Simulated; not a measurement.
SnCF2: single-point calculation

System: SnCF2 (slab, 4 atoms in the cell).
Method: DFT, PBE, dispersion d4, plane waves, PAW, no spin polarisation.

The geometry comes from this level: r2SCAN. It belongs to a series of runs on one base structure; here: hamiltonian.dispersion = d4. Figures and captions count atoms from 1; the log counts them from 0 in places.

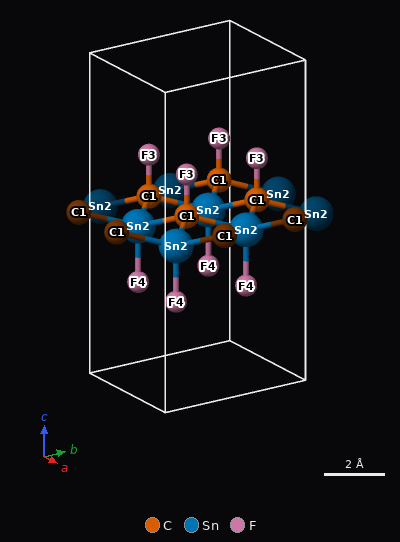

*The input geometry (ball-and-stick view of the 2 × 2 repeat of the cell, with the vacuum cut short, seen slightly off an axis; neighbours outside the cell are drawn fainter; atoms are numbered from 1 in the order of the input). An atom can appear more than once, as a periodic image.*

### Key numbers

| quantity | value |
| --- | --- |
| outcome | converged |
| electrons treated | 32 |
| free energy | −7889.6108 eV |
| Fermi energy | −7.148 eV |
| gap on the k-point mesh | 1.18 eV |
| largest force (length of the vector) | 0.527 eV/Å |
| hardware | 4 threads of Arm Neoverse V1, 24 GiB of memory available, shared host |
| wall time | 1.7 s (CPU time 6.3 s) |
| peak memory | 0.55 GiB |

Settings chosen away from the usual ones: hamiltonian.dispersion = d4.

### Input
```yaml
crystal:
  lattice:
    - [3.6732238623, 0.0, 0.0]
    - [-1.8366119311, 3.1811051786, 0.0]
    - [0.0, 0.0, 31.156933336]
  atoms:
    - { symbol: C, position: [0.3333333333, 0.6666666667, 0.3301183521] }
    - { symbol: Sn, position: [0.6666666667, 0.3333333333, 0.31034836] }
    - { symbol: F, position: [0.3333333333, 0.6666666667, 0.3756160727] }
    - { symbol: F, position: [0.6666666667, 0.3333333333, 0.2492246693] }
  periodic: [true, true, false]
kpoints:
  mp_grid: { grid: [6, 6, 1] }
hamiltonian:
  xc: pbe
  dispersion: d4
scf:
  occupations: { method: fixed }
  n_extra_bands: 5
output:
  forces: true
  stress: true
  eigenvalues: true
```

Command:
```bash
dft run input.yaml --threads 4 --pin off --max-ram 4608MiB --backend cpu --events-out ev --progress --plain --runs-dir out
```

### Output
```
scf.n_extra_bands = 5 over 16 filled bands (N_el = 32.0): the run solves 21 bands
Engine: dft, aarch64-unknown-linux-gnu
Pseudopotentials: kind: paw
Pseudopotential: C, paw, valence charge 4, recommended cutoff 420 eV (normal), C.paw
Pseudopotential: Sn, paw, valence charge 14, recommended cutoff 420 eV (normal), Sn.paw
Pseudopotential: F, paw, valence charge 7, recommended cutoff 420 eV (normal), F.paw
Functional definition: PBE
  parameter kappa = 0.804
  parameter beta = 0.06672455060314922
  exchange = pbe_x(kappa = kappa, mu = beta*pi^2/3)
  correlation = pbe_c(beta = beta)
Crystal: 4 atoms, lattice volume = 364.066 Å³
Basis set: ecut = 420 eV, 7101 PW (Γ), exchange–correlation on 50×50×432 points (8 copies of the dense FFT grid, shifted against one another)
Bands: 21, of which v1, the nominal top of the filled ones, is band 16 counted from 1 (15 counted from 0)
Symmetry: 6 space group operations
Space group: P3m1 (ITA 156), of the structure as read, at distance tolerance 7.1e-5 Å
k-points: 7 of 36 (time reversal used)
Non-local potential: C, projectors of the file, l = 0: 2, l = 1: 2, l = 2: 1
Non-local potential: Sn, projectors of the file, l = 0: 2, l = 1: 2, l = 2: 2, l = 3: 2
Non-local potential: F, projectors of the file, l = 0: 2, l = 1: 2, l = 2: 1
PAW form: soft (Blöchl's): semilocal exchange-correlation on the pseudo side does not see the compensation charge
PAW one-centre angular grid: C, 110 points (default); XC on 64 Gauss nodes
PAW one-centre angular grid: Sn, 590 points (default); XC on 64 Gauss nodes
PAW one-centre angular grid: F, 110 points (default); XC on 64 Gauss nodes
Initial density: superposition of atomic densities (neutral atoms: chi_scale 0, normalization atom), corrected by the library's trained network
Initial wavefunctions: pseudopotential atomic-orbital guess
Functional: x = pbe(κ = 0.804, μ = 0.2195149727645171), c = pbe(β = 0.06672455060314922)
SCF iter   1: F=—  HF=-7889.650735 eV  |F-HF|=—  |Δ(HF+E_count)|=         —  Δρ=4.54e-3  dr2=1.99e-1  ethr=1.77e-3  ⟨swp⟩=6.7  Hψ=812  notcnv=0  defer=20
preconditioner: auto → Resta (q_TF=auto, 1.819 Å⁻¹)  ε∞=1.4  [insulator: Δε(μ)=1.230 eV  Ē_g=16.928 eV  n_scr=18 (ndim 8)  ℏωp=10.7 eV  f_vac=0.800  ε∞_Penn≈1.4  vacuum switching on, ρ_ref=2.1e-2 e/Å³]
SCF iter   2: F=—  HF=-7889.641884 eV  |F-HF|=—  |Δ(HF+E_count)|=   8.85e-3  Δρ=6.01e-3  dr2=1.68e-1  ethr=6.23e-4  ⟨swp⟩=5.1  Hψ=409  notcnv=0  defer=21
SCF iter   3: F=—  HF=-7889.610118 eV  |F-HF|=—  |Δ(HF+E_count)|=   3.18e-2  Δρ=1.01e-3  dr2=2.18e-3  ethr=5.25e-4  ⟨swp⟩=4.3  Hψ=305  notcnv=0  defer=21
SCF iter   4: F=—  HF=-7889.610436 eV  |F-HF|=—  |Δ(HF+E_count)|=   3.19e-4  Δρ=4.64e-4  dr2=5.19e-4  ethr=6.80e-6  ⟨swp⟩=3.4  Hψ=316  notcnv=0  defer=21
SCF iter   5: F=—  HF=-7889.610508 eV  |F-HF|=—  |Δ(HF+E_count)|=   7.20e-5  Δρ=1.39e-4  dr2=4.32e-5  ethr=1.62e-6  ⟨swp⟩=3.3  Hψ=285  notcnv=0  defer=21
SCF iter   6: F=—  HF=-7889.610849 eV  |F-HF|=—  |Δ(HF+E_count)|=   3.41e-4  Δρ=5.59e-5  dr2=8.44e-6  ethr=1.35e-7  ⟨swp⟩=3.1  Hψ=318  notcnv=0  defer=21
SCF iter   7: F=—  HF=-7889.610849 eV  |F-HF|=—  |Δ(HF+E_count)|=   4.58e-7  Δρ=1.47e-5  dr2=3.69e-7  ethr=2.64e-8  ⟨swp⟩=2.9  Hψ=270  notcnv=0  defer=21
SCF iter   8: F=-7889.610849 eV  HF=-7889.610849 eV  |F-HF|=2.23e-8  |Δ(HF+E_count)|=   2.75e-7  Δρ=5.12e-6  dr2=7.94e-8  ethr=3.13e-10  ⟨swp⟩=24.7  Hψ=1309  notcnv=0
SCF 1 converged in 8 iterations: F = -7889.610849 eV  dr2 = 7.94e-8
  greatest PAW one-centre occupation: 0.992 electrons in one spin orbital (limit 2), on the Sn atom at site 1 (counted from 0), in its partial waves of l = 2
SCF converged after 8 iterations
Free energy (F): -7889.610849 eV
Harris-Foulkes:  -7889.610849 eV  (|F-HF|=2.23e-8)
Internal energy: -7889.610849 eV  (E = F + TS)
E sigma→0 (E₀):  -7889.610849 eV
Fermi energy:    -7.147827 eV
--- Per-component energies (eV) ---
  E_band       = -624.260057
  E_kinetic    = 685.069137
  E_local      = -51693.764608  (includes V_loc(G=0)·N_el)
  E_nonlocal   = 142.466694
  E_hartree    = 25549.205382
  E_xc         = -586.534604
  E_vxc        = -355.680789  (∫ρ·V_xc dr)
  E_paw        = -4640.738359  (= ΣΔE_a)
  E_vpaw       = -500.764134  (= ΣTr[D̂ρ^β])
  E_aug_tail   = 0.004059  (compensation charges beyond the density's cutoff)
  E_ewald      = 22655.104015
  E_disp       = -0.422565  (pairwise vdW)
  E_smearing   = -0.000000  (= −TS)
  E_closure    = -0.000000  (closes the sum)
  Σ components = -7889.610849   (vs F -7889.610849, Δ=0.00e0)
--- Forces (eV/Å), atoms counted from 1 ---
  atom   1  C     -0.00000000    -0.00000000     0.01958539
  atom   2  Sn    -0.00000000     0.00000000     0.25765352
  atom   3  F      0.00000000     0.00000000     0.25021440
  atom   4  F     -0.00000000     0.00000000    -0.52748659
  max |Σ_I F_I| component: 3.33e-5 eV/Å
--- 2D stress c σ (N/m, compression-positive) ---
        0.589791       0.000000       0.000000
        0.000000       0.589791       0.000000
        0.000000       0.000000       0.000000
  P = ½ c Tr σ = 0.5898 N/m
--- Band table (eV; the first three rows and the last of 7) ---
  k-point 0: bands = ["-32.3234", "-30.1086", "-28.1531", "-28.1531", "-28.0767", "-28.0767", "-27.4283", "-19.2546", "-14.8803", "-12.7183", "-12.7183", "-11.3135", "-10.0043", "-10.0043", "-7.1478", "-7.1478", "-5.9651", "-4.8374", "-1.4652", "-0.7010", "-0.7010"]
  k-point 1: bands = ["-32.3151", "-30.1021", "-28.1583", "-28.1370", "-28.0826", "-28.0724", "-27.4023", "-19.0182", "-14.8723", "-12.9282", "-12.7849", "-11.3905", "-10.1537", "-10.0467", "-8.5638", "-7.5007", "-4.8402", "-4.3619", "-1.5170 (-1.5170°)", "-0.9625", "-0.2287"]
  k-point 2: bands = ["-32.2985", "-30.0889", "-28.1686", "-28.1185", "-28.0954", "-28.0498", "-27.3499", "-18.4064", "-14.9404", "-13.3692", "-12.9228", "-11.8627", "-10.3953", "-10.1358", "-9.7656", "-8.0441", "-4.2505", "-3.4138", "-1.4211 (-1.4211°)", "0.2481", "0.7609"]
  k-point 6: bands = ["-32.2861", "-30.0789", "-28.1514", "-28.1283", "-28.0792", "-28.0574", "-27.3151", "-17.7698", "-14.9363", "-13.5735", "-13.3235", "-12.3039", "-10.7248", "-10.1702", "-10.0656", "-9.3510", "-2.2543", "-1.3620", "-0.9736", "-0.8683", "1.3236"]
  ° read free of the cell's end (the report's vacuum.weakly_bound_levels)
```

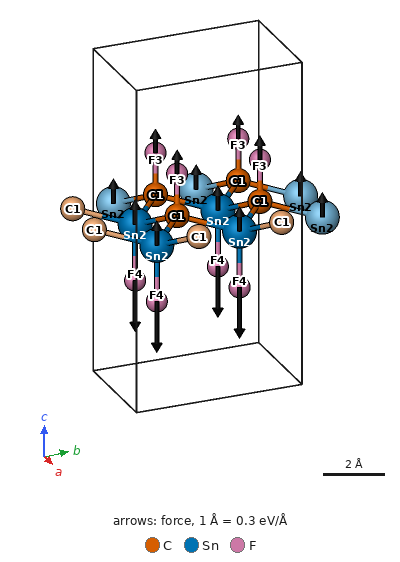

*Forces on the atoms as black arrows (ball-and-stick view of the 2 × 2 repeat of the cell, with the vacuum cut short, seen slightly off an axis; neighbours outside the cell are drawn fainter; atoms are numbered from 1 in the order of the input); the smallest are left out.*

The largest act on F4 (0.53 eV/Å); Sn2 (0.26 eV/Å); F3 (0.25 eV/Å). The geometry is not a stationary point of this energy.
